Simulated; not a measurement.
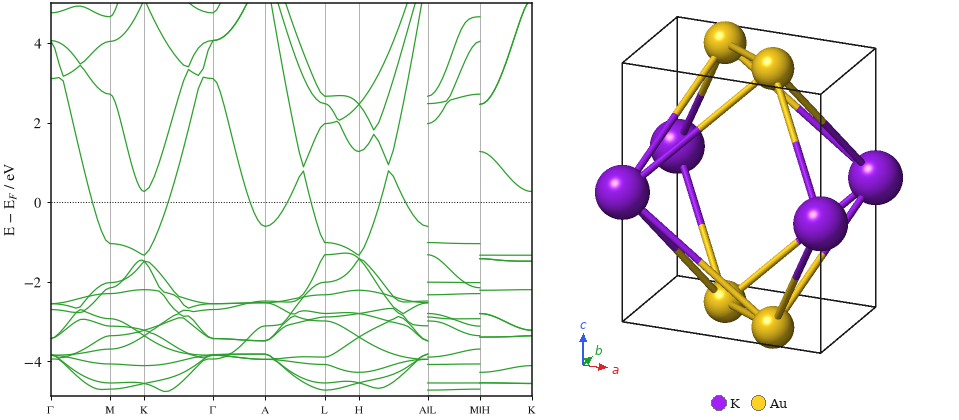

Band structure, beside the structure. Energies are counted from the Fermi level.

The material is KAu$_{2}$, space group P6/mmm, 3 atoms in the cell.

DFT PBE, scalar-relativistic, plane waves, PAW, no spin polarisation, 12×12×10 k mesh, 420 eV cutoff.

### Does this material conduct, going by its bands?

A metal: 1 band crosses the Fermi level along this path.

### Which levels at K lie nearest to the Fermi level?

At K the nearest levels lie 1.33 eV below and 0.27 eV above the Fermi level.

### On which lines of the path do bands cross the Fermi level?

Bands cross the Fermi level on Γ–M, K–Γ, Γ–A, A–L and H–A, and not on M–K, L–H, L–M and H–K.

The structure is an invented one, so it need not be a known or stable phase. Spin-orbit coupling is left out, which matters for Au.

The PBE single point behind this (3 atoms in its input) needed 51 s on one thread of Arm Neoverse V1, with a peak memory of 0.58 GiB. The host was shared, so the time is rough. The program was a development build.
